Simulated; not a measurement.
# Stretching a chain: linear Ta chain

Runs of a linear Ta chain, by PBE; each point is a run of its own. Spin–orbit coupling is left out.

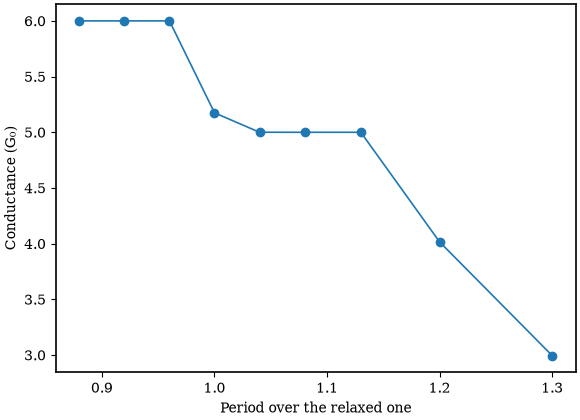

At the relaxed period the conductance is 5.17 G₀; squeezed to 0.88 of it the chain has 6.00 and drawn out to 1.30 it has 3.00. The sizes of the chain's magnetic moments add up to 0.0 μB a cell at 0.88 and 3.7 at 1.3. They change most between 1.2 and 1.3, from 2.4 to 3.7 μB, where the conductance goes from 4.02 to 3.00 G₀; runs started from other moments may change elsewhere. The atoms stay evenly spaced along the axis here, where a real chain might bend, pair up or break. The values count the open channels of a perfect chain, without contacts. Thermal smearing or an odd number of channels over both spins keeps some of them from being whole numbers.

Values given without a source come from calculations.

Wall times in the study that this comes from, which may hold more runs than are used here (SCF and transmission, PBE, spin-polarised, Ta, 1 atom, cutoff 420 eV), all on 4 threads of Arm Neoverse V2, shared host:

| k-mesh | wall time |
| --- | --- |
| 1×1×38 | 26 s |
| 1×1×36 | 24 s |
| 1×1×35 | 23 s |
| 1×1×34 | 22 s |
| 1×1×32 | 29 s |
| 1×1×31 | 30 s |
| 1×1×30 | 29 s |
| 1×1×28 | 20 s |
| 1×1×26 | 19 s |
